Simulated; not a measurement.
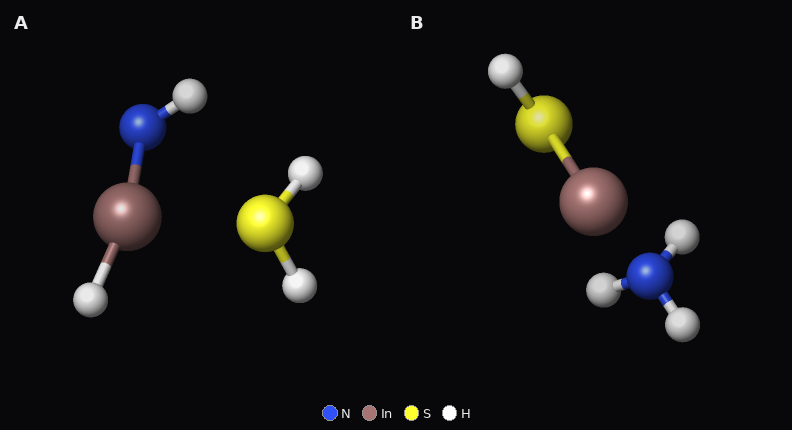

2 stationary structures of one formula. Geometries: PBE0-D4/def2-TZVP. Electronic energies: RHF-CCSD(T) (frozen core)/def2-TZVPP, without zero-point energy. No frequency run is at hand to confirm each as a minimum. Each is one conformer, not always the lowest.

**Which is lowest in energy, and by how much?**

B is lowest (Cs); A lies 86.5 kcal/mol above it (C1).

Give E(B) − E(A) in kcal/mol at these levels too: r2SCAN-D4/def2-TZVPP; B3LYP-D4/def2-TZVPP; ωB97M-V/def2-TZVPP; PBE-D4/def2-TZVPP; PBE0-D4/def2-TZVPP; PBE0-D4/def2-TZVP; RHF-CCSD(T) (frozen core)/def2-TZVPP.

```json
{"level": "r2SCAN-D4/def2-TZVPP", "E(B) − E(A) (kcal/mol)": "−87.6"}
{"level": "B3LYP-D4/def2-TZVPP", "E(B) − E(A) (kcal/mol)": "−91.9"}
{"level": "ωB97M-V/def2-TZVPP", "E(B) − E(A) (kcal/mol)": "−91.7"}
{"level": "PBE-D4/def2-TZVPP", "E(B) − E(A) (kcal/mol)": "−85.9"}
{"level": "PBE0-D4/def2-TZVPP", "E(B) − E(A) (kcal/mol)": "−91.8"}
{"level": "PBE0-D4/def2-TZVP", "E(B) − E(A) (kcal/mol)": "−91.4"}
{"level": "RHF-CCSD(T) (frozen core)/def2-TZVPP", "E(B) − E(A) (kcal/mol)": "−86.5"}
```

Cost: 14 timed runs behind this (inputs of 7 atoms) took 1.6 s to 2.7 min of wall time each (median 3.4 s), on 2 threads of Arm Neoverse V2. Among them: PBE-D4/def2-TZVPP (2 runs), 1.6 to 1.7 s each; PBE0-D4/def2-TZVP (2 runs), 54 s to 2.7 min each. This isn't a like-for-like benchmark. The hosts were shared, so the times are rough. The program was a development build.
